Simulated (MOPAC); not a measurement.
# C2H5BFN (SMILES C=C(N)BF): a chain of runs, part 2 of 2

MOPAC 23.2.5. Earlier steps stand in the parts before.

### Step 7. The doublet anion: a structure relaxation at PM6-D3H4 (run 6)

calc.mop

```
CYCLES=200 UHF GNORM=0.1 CHARGE=-1 DOUBLET PM6-D3H4 AUX(PRECISION=6) THREADS=1


C     -0.964811 +1     0.987492 +1     0.099437 +1
C     -0.139385 +1    -0.056615 +1    -0.065706 +1
N     -0.533037 +1    -1.407776 +1     0.019746 +1
B      1.340522 +1     0.295734 +1    -0.484647 +1
F      2.324869 +1    -0.430234 +1     0.051415 +1
H     -0.659101 +1     2.008142 +1    -0.107466 +1
H     -1.994279 +1     0.884101 +1     0.429772 +1
H      0.192580 +1    -2.057826 +1     0.325562 +1
H     -1.447843 +1    -1.571670 +1     0.445432 +1
H      1.629598 +1     1.184416 +1    -1.211955 +1
```

Started as:

```bash
$ mopac calc.mop
```

calc.out:

```text
MOPAC v23.2.5
PM6-D3H4 CALCULATION RESULTS
[...]
 *  GNORM      - EXIT WHEN GRADIENT NORM DROPS BELOW 0.100
[...]
           Empirical Formula: C2 H5 N B F  =    10 atoms
      MOLECULAR POINT GROUP   :   C1
[...]
 CYCLE:     1 TIME:   0.012 TIME LEFT:  2.00D  GRAD.:   100.342 HEAT: -74.73229
[...]
 CYCLE:    50 TIME:   0.004 TIME LEFT:  2.00D  GRAD.:     0.070 HEAT: -81.60173
[...]
     SCF FIELD WAS ACHIEVED
[...]
          FINAL HEAT OF FORMATION =        -81.60173 KCAL/MOL =    -341.42162 KJ/MOL
          COSMO AREA              =        113.58 SQUARE ANGSTROMS
          COSMO VOLUME            =         99.08 CUBIC ANGSTROMS
          GRADIENT NORM           =          0.07048          =       0.02229 PER ATOM
          IONIZATION POTENTIAL    =          1.326561 EV
          ALPHA SOMO LUMO (EV)    =         -1.327  6.903
          BETA  SOMO LUMO (EV)    =         -3.552  5.788
          NO. OF ALPHA ELECTRONS  =         15
          NO. OF BETA  ELECTRONS  =         14
          MOLECULAR WEIGHT        =         72.8766         POINT GROUP:  C1
[...]
              NET ATOMIC CHARGES AND DIPOLE CONTRIBUTIONS
  ATOM NO.   TYPE          CHARGE      No. of ELECS.   s-Pop       p-Pop
    1          C          -0.630858        4.6309     1.10499     3.52587
    2          C           0.213037        3.7870     1.09101     2.69595
    3          N          -0.560760        5.5608     1.58333     3.97743
    4          B          -0.482310        3.4823     1.13091     2.35140
    5          F          -0.312433        7.3124     1.95523     5.35721
    6          H           0.142461        0.8575     0.85754
    7          H           0.125768        0.8742     0.87423
    8          H           0.215209        0.7848     0.78479
    9          H           0.191088        0.8089     0.80891
   10          H           0.098799        0.9012     0.90120
 DIPOLE           X         Y         Z       TOTAL
 POINT-CHG.    -1.505    -1.052     0.900     2.045
 HYBRID         0.433    -0.667     0.799     1.127
 SUM           -1.072    -1.718     1.698     2.643
[...]
                    (S**2)  =    0.813232
[...]
 * JOB ENDED NORMALLY *
[...]
```

Wall time 0.18 s (1 thread of Arm Neoverse N1, shared host).

Step by step:

```
step  energy from the first frame kept (eV)  largest force (eV/Å)
   0                                 0.0000                2.4124
   2                                -0.0943                1.6647
   4                                -0.1373                0.9592
   6                                -0.1702                1.0721
   8                                -0.2036                0.3394
  10                                -0.2286                0.3418
  12                                -0.2543                0.2297
  14                                -0.2657                0.2883
  16                                -0.2820                0.1360
  18                                -0.2908                0.1500
  20                                -0.2945                0.1779
  22                                -0.2958                0.0320
  24                                -0.2961                0.0407
  26                                -0.2965                0.0338
  28                                -0.2970                0.0333
  30                                -0.2972                0.0229
  32                                -0.2974                0.0163
  34                                -0.2975                0.0162
  36                                -0.2976                0.0156
  38                                -0.2977                0.0130
  40                                -0.2978                0.0177
  42                                -0.2978                0.0068
  44                                -0.2979                0.0064
  46                                -0.2979                0.0038
  48                                -0.2979                0.0045
  49                                -0.2979                0.0016
```

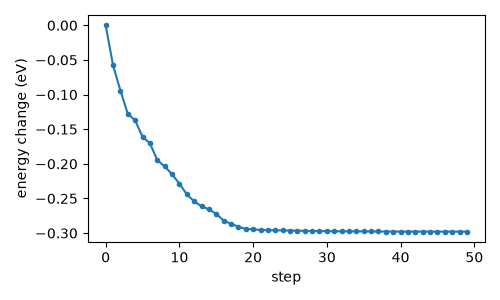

Energy along the run.

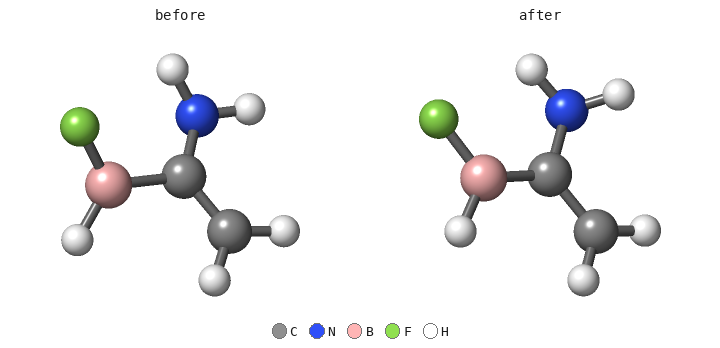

Before and after, at one scale.

After the run. Bond lengths: C1–C2 1.371 Å, C2–N3 1.453 Å, C2–B4 1.513 Å, B4–F5 1.386 Å, C1–H6 1.075 Å, C1–H7 1.074 Å, N3–H8 1.025 Å, N3–H9 1.025 Å, B4–H10 1.184 Å. Some angles: C1–C2–N3 119.0°, C1–C2–B4 119.7°, N3–C2–B4 121.3°, C2–B4–F5 120.0°, C2–C1–H6 120.3°, C2–C1–H7 122.5°, C2–N3–H8 111.0°, C2–N3–H9 111.1°, C2–B4–H10 124.4°, F5–B4–H10 114.6°.

### Step 8. Summary of results

What follows sums up all 2 parts.

```
                                                                     quantity           value
                                               run 1, PM6-D3H4: dipole moment          0.98 D
                                                 run 1, PM6-D3H4: HOMO energy        -8.85 eV
                                                 run 1, PM6-D3H4: LUMO energy        -0.08 eV
                                               run 1, PM6-D3H4: HOMO–LUMO gap         8.77 eV
                                           run 1, PM6-D3H4: heat of formation  -65.2 kcal/mol
                                  run 2, PM6-D3H4: lowest harmonic wavenumber         53 cm⁻¹
                                 run 2, PM6-D3H4: highest harmonic wavenumber       2890 cm⁻¹
                                           run 2, PM6-D3H4: zero-point energy    183.2 kJ/mol
                                    run 4, INDO/S(14 orbitals): dipole moment          1.65 D
                                      run 4, INDO/S(14 orbitals): HOMO energy        -8.67 eV
                                      run 4, INDO/S(14 orbitals): LUMO energy         0.03 eV
                                    run 4, INDO/S(14 orbitals): HOMO–LUMO gap         8.70 eV
run 4, INDO/S(14 orbitals): lowest excitation energy within this active space         4.75 eV
                                           doublet anion, run 5: total energy    -37.49855 Eh
                             doublet anion, run 5: HOMO energy (over α and β)        -0.74 eV
                             doublet anion, run 5: LUMO energy (over α and β)         6.28 eV
                                      doublet anion, run 5: dispersion energy    -2.95 kJ/mol
                                      doublet anion, run 5: heat of formation  -74.7 kcal/mol
                                                   doublet anion, run 5: ⟨S²⟩           0.784
                             doublet anion, run 6: HOMO energy (over α and β)        -1.33 eV
                             doublet anion, run 6: LUMO energy (over α and β)         5.79 eV
                                      doublet anion, run 6: heat of formation  -81.6 kcal/mol
                                                   doublet anion, run 6: ⟨S²⟩           0.813
                            vertical electron affinity (to the doublet anion)        0.412 eV
       adiabatic electron affinity (to the doublet anion, no zero-point term)        0.710 eV
```

**Reading.** At fixed nuclei the extra electron is bound by 0.41 eV (39.8 kJ/mol). A minimal valence basis can't be trusted even for the sign of an electron affinity. The adiabatic electron affinity (to the doublet anion, no zero-point term) is 0.71 eV (16.4 kcal/mol). The optimisation (run 1, PM6-D3H4) took 45 steps and changed the energy by -0.791 eV. All 24 modes (run 2, PM6-D3H4) are real, so the shape is a minimum at this level. The brightest of the 11 transitions from the ground state lies at 6.39 eV (194 nm, f = 0.345); the lowest, at 4.75 eV, has f = 0.140.
